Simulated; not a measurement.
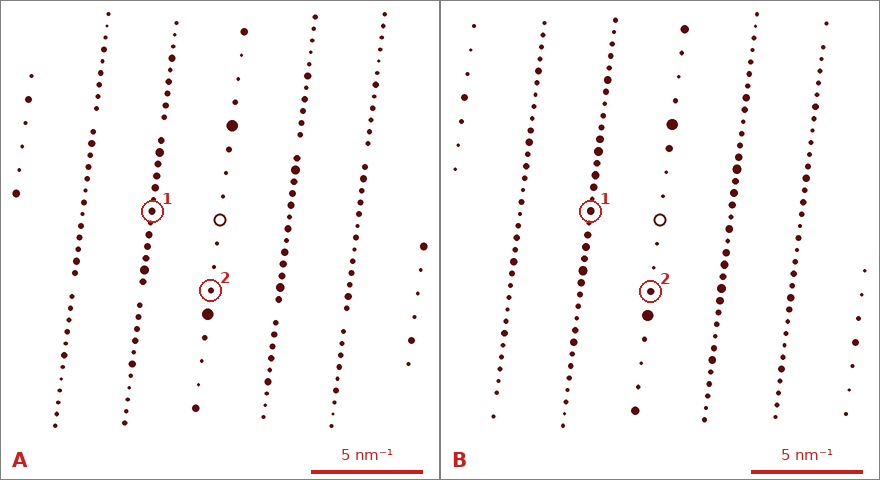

Kinematic electron diffraction patterns (200 kV, B = 0.5 Å², same scale) along [100] of the run's own cell, for the start and the end of one relaxation of ScCd3C3 with DFT, PAW plane waves, r2scan. k mesh 6×6×2. The start is a generated model structure, and the relaxation ends in the nearest stationary point of its symmetry, not necessarily the ground state. Spot 1 is 0 -1 0 and spot 2 is 0 0 -6 in both.

Start structure:

```yaml
crystal:
  lattice:
    - [3.73532, 0.00000, 0.00000]
    - [-1.86766, 3.23489, 0.00000]
    - [0.00000, 0.00000, 18.67772]
  atoms:
    - { symbol: C, position: [0.33330, 0.66670, 0.25000] }
    - { symbol: C, position: [0.66660, 0.33330, 0.75000] }
    - { symbol: C, position: [0.33330, 0.66670, 0.58760] }
    - { symbol: C, position: [0.66660, 0.33330, 0.08760] }
    - { symbol: C, position: [0.33330, 0.66670, 0.91240] }
    - { symbol: C, position: [0.66670, 0.33340, 0.41240] }
    - { symbol: Sc, position: [0.00000, 0.00000, 0.00000] }
    - { symbol: Sc, position: [0.00000, 0.00000, 0.50000] }
    - { symbol: Cd, position: [0.33330, 0.66670, 0.12930] }
    - { symbol: Cd, position: [0.66660, 0.33330, 0.62930] }
    - { symbol: Cd, position: [0.33330, 0.66670, 0.37070] }
    - { symbol: Cd, position: [0.66670, 0.33340, 0.87070] }
    - { symbol: Cd, position: [0.33330, 0.66670, 0.75000] }
    - { symbol: Cd, position: [0.66660, 0.33330, 0.25000] }
```

Question: Which pattern belongs to the start structure, and which to the relaxed one?

Answer: A is the start: its cell gives d(1) = 3.235 Å, d(2) = 3.113 Å and an angle of 90.0°. B is the relaxed structure, with d(1) = 3.173 Å (-1.9 %), d(2) = 3.071 Å (-1.3 %) and 90.0°.

Question: Name reflections whose intensity changes strongly on relaxation.

Answer: 0 1 -7, 0 2 7 come into sight; 0 1 -13 goes from 15 to 5.1 % of the strongest spot; 0 1 -11 goes from 8 to 22 % of the strongest spot; 0 0 6 goes from 7 to 16 % of the strongest spot.

Question: Summarise the relaxation behind the change.

Answer: The volume changed by -5.1 % to 15.30 Å³ an atom; with the mean shift removed, the atoms moved by up to 0.48 Å relative to the cell; the space group stayed P6_3/mmc (No. 194); the free energy fell by 200 meV an atom. Relaxed cell: a = 3.664 Å, b = 3.664 Å, c = 18.429 Å, α = 90.00°, β = 90.00°, γ = 120.00°.

The run behind this (14 atoms in its input) needed 3 min of wall time on 2 threads of Arm Neoverse V1, with a peak memory of 1.2 GiB. The command was `dft run input.yaml --threads 2 --pin off --max-ram 2560MiB --backend cpu --events-out ev --progress --plain --runs-dir out`. The host was shared, and the program was a development build.
